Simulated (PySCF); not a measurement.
C5H7NOSi (SMILES O[SiH2]c1ccncc1)

```yaml
atoms:
  - { symbol: O, position_ang: [2.8685, 0.1485, -0.8942] }
  - { symbol: Si, position_ang: [2.0414, -0.0620, 0.4891] }
  - { symbol: C, position_ang: [0.1697, -0.0069, 0.1905] }
  - { symbol: C, position_ang: [-0.4239, 1.0836, -0.4415] }
  - { symbol: C, position_ang: [-1.7957, 1.1011, -0.6306] }
  - { symbol: N, position_ang: [-2.5957, 0.1220, -0.2422] }
  - { symbol: C, position_ang: [-2.0436, -0.9197, 0.3567] }
  - { symbol: C, position_ang: [-0.6835, -1.0295, 0.5956] }
  - { symbol: H, position_ang: [2.7506, -0.4067, -1.6605] }
  - { symbol: H, position_ang: [2.3533, -1.3575, 1.0975] }
  - { symbol: H, position_ang: [2.4764, 1.0912, 1.2635] }
  - { symbol: H, position_ang: [0.1817, 1.9104, -0.7828] }
  - { symbol: H, position_ang: [-2.2848, 1.9383, -1.1135] }
  - { symbol: H, position_ang: [-2.7300, -1.7016, 0.6575] }
  - { symbol: H, position_ang: [-0.2888, -1.9033, 1.0930] }
```

Geometry: GFN2-xTB.

Method: PBE0/def2-SVPD, SCF density, gas phase (PySCF).

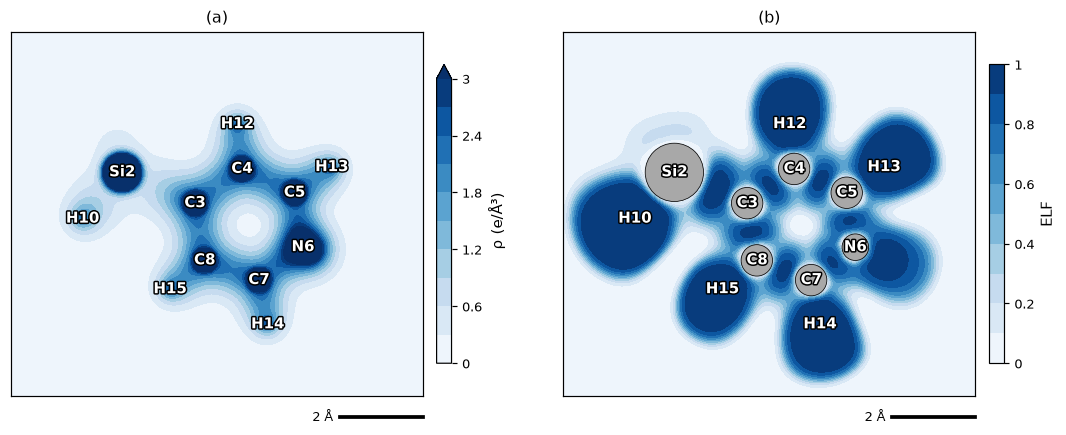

Figure 1. (a) electron density; (b) electron localisation function on the plane of atoms C8, C7 and H14. Grey discs cover the atomic cores in the ELF map.

### Describe what can be read from this map.

The plane passes through Si, C, N and H nuclei.
C–N (1.32 Å): the density is about 2.5 e/Å³ at the midpoint; the ELF peaks at about 0.90 between the atoms, as expected for localised, covalent bonding.
C–C (1.38 Å): ρ at the midpoint is about 2.1 e/Å³; the ELF peaks at about 0.95 between the atoms: a covalent bond.
C–Si (1.90 Å): the density is about 0.95 e/Å³ at the midpoint; the ELF peaks at about 1 between the atoms: a covalent bond.
C–H (1.08 Å): ρ is about 2 e/Å³ halfway; the ELF climbs to about 1 towards the hydrogen, as it does in any bond to H: a covalent bond by its length.
Si–H (1.46 Å): ρ is about 0.81 e/Å³ halfway; the ELF climbs to about 1 towards the hydrogen.
The ELF also peaks beside N6, away from the bonds: lone-pair regions.

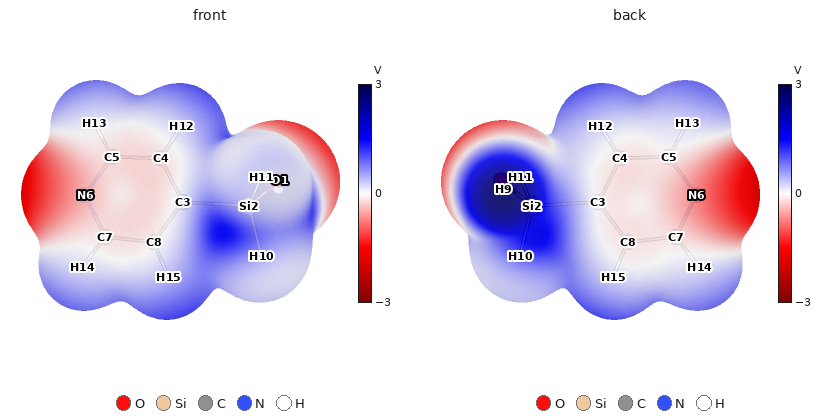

Figure 2. The electrostatic potential painted on the density surface at 0.002 e/bohr³, seen from the front and from behind; the colour scale runs from red (negative) to blue (positive).

### Which sites attract a positive test charge, and which a negative one?

A positive charge is drawn to the negative regions and a negative charge to the positive ones. The most negative region (about −1.7 V) lies over N6, the most positive (about +2.7 V) over H9. N6 is a likely acceptor of a hydrogen bond.

The TDDFT PBE0/def2-SVPD run behind this (15 atoms in its input) took 47 s of wall time on one thread of Arm Neoverse V1, with a peak memory of 0.88 GiB. The host was shared with other jobs.
